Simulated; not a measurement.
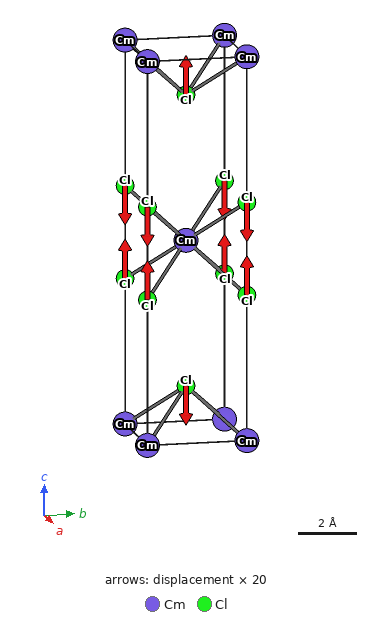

This is a relaxation of crystalline CmCl₂ (built on the MoSi2 type) (coarse preliminary run). The starting structure is drawn; red arrows show the displacements (the part carried along by the change of the cell is left out), 20 times their true length.

The picture is a ball-and-stick view of the conventional cell (2 times the calculation's cell), seen slightly off an axis. Lengths and directions refer to the drawn axes.

Case: volume 28.265 Å^3/atom.

Level of theory: DFT PBE+U, scalar-relativistic, plane waves, PAW.

Input
```yaml
crystal:
  lattice:
    - [-1.7648713809, 1.7648713809, 6.8059744878]
    - [1.7648713809, -1.7648713809, 6.8059744878]
    - [1.7648713809, 1.7648713809, -6.8059744878]
  atoms:
    - { symbol: Cm, position: [0.0, 0.0, 0.0], spin: 7.6 }
    - { symbol: Cl, position: [0.3789159469, 0.3789159469, 0.0] }
    - { symbol: Cl, position: [0.6210840531, 0.6210840531, 0.0] }
basis:
  ecutwfc: 420
  ecutrho_ratio: 4
kpoints:
  mp_grid: { grid: [8, 8, 8] }
hamiltonian:
  xc: pbe
  hubbard:
    sites:
      - { species: Cm, l: f, u_eff: 4.0, starting_ns: start.occupation_matrices }
    ns_hold: { iters: 6 }
scf:
  occupations: { method: gaussian, width: 0.05 }
  lower_state_search: "off"
output:
  forces: true
  stress: true
  eigenvalues: true
  populations: true
magnetization:
  spin_polarized: true
relax:
  f_tol: 0.04
  max_steps: 40
  cell: { stress_tol: 0.4, fix: [volume] }
```

**What did the optimiser do to the structure, and how much energy did it gain?**

After 2 accepted moves (3 points after the start) the energy has fallen by 8.4 meV per atom. The largest force component goes from 0.26 to 0.0044 eV/Å. Pressure: −1.96 GPa at the start and −0.17 GPa at the end. The SCF was repeated once at an unchanged geometry on a basis and grid sized afresh for the cell, which shifted the energy by less than 0.05 meV per atom at most. The largest moves relative to the cell, 0.071 Å, are those of Cl2 and Cl3. Cl2 goes along +c. Cm stays in place. The drawn cell changes at constant volume: a = b 3.530 → 3.486 Å (−1.2 %), c 13.612 → 13.956 Å (+2.5 %). Some distances before and after: Cm1–Cl2 2.991 → 2.949 Å. The space group stays I4/mmm (No. 139). The run may lie on a higher electronic state than the lowest, so the end point isn't shown to be the ground-state structure. The run took about 110 core-seconds on a shared host.
